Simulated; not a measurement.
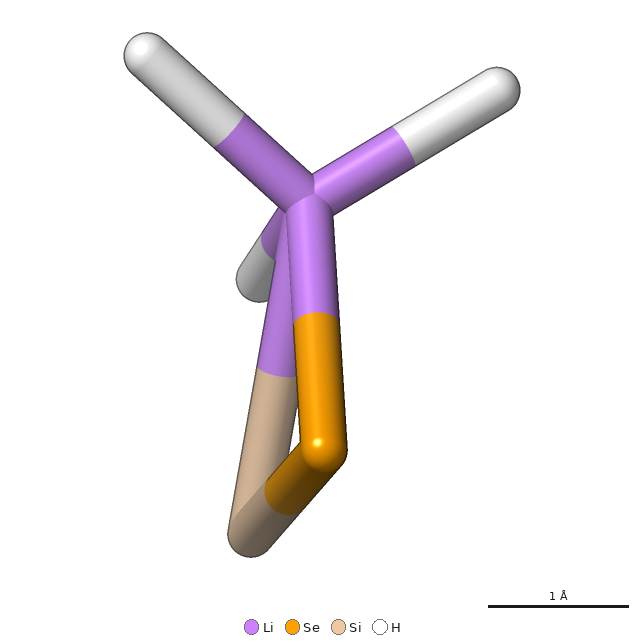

The picture shows the input geometry.

Input file:

```yaml
crystal:
  periodic: [false, false, false]
  atoms:
    - {symbol: Li, position_ang: [-0.100858, 0.502969, -0.088216]}
    - {symbol: Se, position_ang: [-1.571750, -0.971314, 0.651313]}
    - {symbol: Si, position_ang: [0.492912, -1.946028, 0.313472]}
    - {symbol: H, position_ang: [1.221095, -0.278739, -0.268437]}
    - {symbol: H, position_ang: [-0.345146, 1.125742, -1.530636]}
    - {symbol: H, position_ang: [0.314751, 1.683138, 0.892891]}
basis:
  gaussian: {orbitals: def2-SVP}
hamiltonian: {xc: pbe, dispersion: d4}
relax: {f_tol: 0.03, max_steps: 250}
```

Command:

```sh
dft run in.yaml --threads 2 --pin off --events-out ev --progress --plain --max-ram 4352MiB
```

What the program printed (its end):

```
852 factors; their error is unknown
mean field -73455.95445914 eV, -2699.4565361390 hartree, gradient 1.3e-5 eV, S^2 0.000000; 1 other end points of the search recorded, 0 dependent functions left out
the calculation of the forces begins
reference -73455.95454289 eV, -2699.4565392169 hartree; 27, 27 occupied and 47, 47 virtual orbitals, 852 factors
Total energy: -73456.06627016 eV, -2699.4606451185 hartree
Atom 0 at    -0.033834     0.406577     0.492621 Å, force     0.000348    -0.000719    -0.000112 eV/Å
Atom 1 at    -1.569393    -1.321886     0.228236 Å, force    -0.005910     0.006810    -0.000966 eV/Å
Atom 2 at     0.497685    -2.166593     0.194302 Å, force     0.006826    -0.000737    -0.000067 eV/Å
Atom 3 at     1.292750    -0.726602     0.366761 Å, force     0.002117    -0.003599     0.001014 eV/Å
Atom 4 at    -0.458031     1.870893    -0.724830 Å, force    -0.003967    -0.002146    -0.000840 eV/Å
Atom 5 at     0.281827     2.053378    -0.586702 Å, force     0.000587     0.000391     0.000971 eV/Å
Dipole moment:     0.315591     1.005101     0.085228 e Å
```

The calculation behind this (6 atoms in its input) needed 40 s on 2 threads of Arm Neoverse V1. The host was shared with other jobs. The program was a development build.
